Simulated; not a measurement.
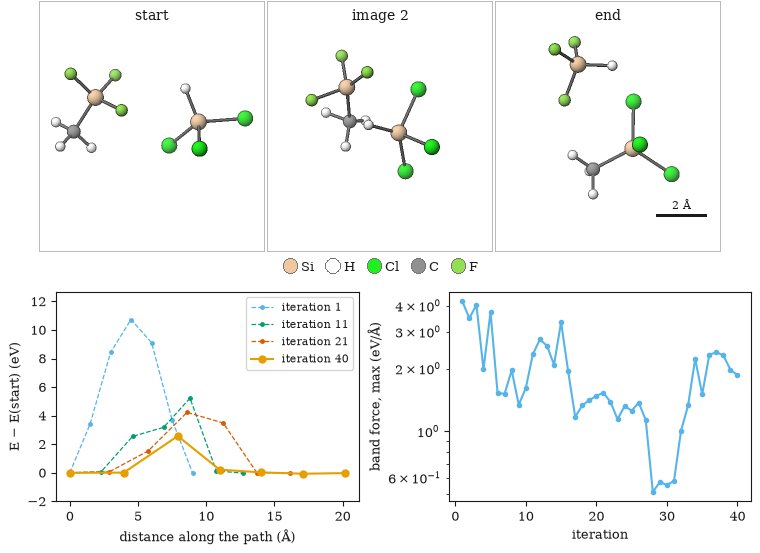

A nudged-elastic-band calculation for CH4Cl3F3Si2, made up of SiHCl3 and CH3F3Si. Images are numbered from 0 (start) to 6 (end). The plot follows the band through its iterations. A ball-and-stick model, seen at a tilt.

Method: RKS PBE0-D4/def2-SVP. Run with 5 movable images; climbing image.

Q: How did the profile develop, and is the result final?

A: The result isn't final. The band hadn't converged when the run stopped after 40 iterations. The largest component of the band force went from 4.2 to 1.9 eV/Å. The barrier read from it is provisional: over the last two iterations the highest image moved from 2.93 eV to 2.57 eV. The largest force component is 1.10 eV/Å at the start and 0.95 eV/Å at the end; unless such forces sit on atoms held in place, that end is no minimum, and the barrier measured from it can be far off. The first iteration put the highest image at 10.73 eV. The energy climbs by 2.57 eV to image 2 and then falls by 2.60 eV, so the end point sits at −0.02 eV. Image 5 lies below both ends, at −0.06 eV, which may mean an intermediate minimum or an end that is no minimum.

Limits of the set-up: the start holds two separate molecules, 2.9 Å apart at their closest, whose relative position is a soft coordinate.

The run took roughly 50 core-minutes on a shared host.

Hardware used: 2 threads of AMD EPYC 7R13. The machine was shared with other jobs. The program was a development build.
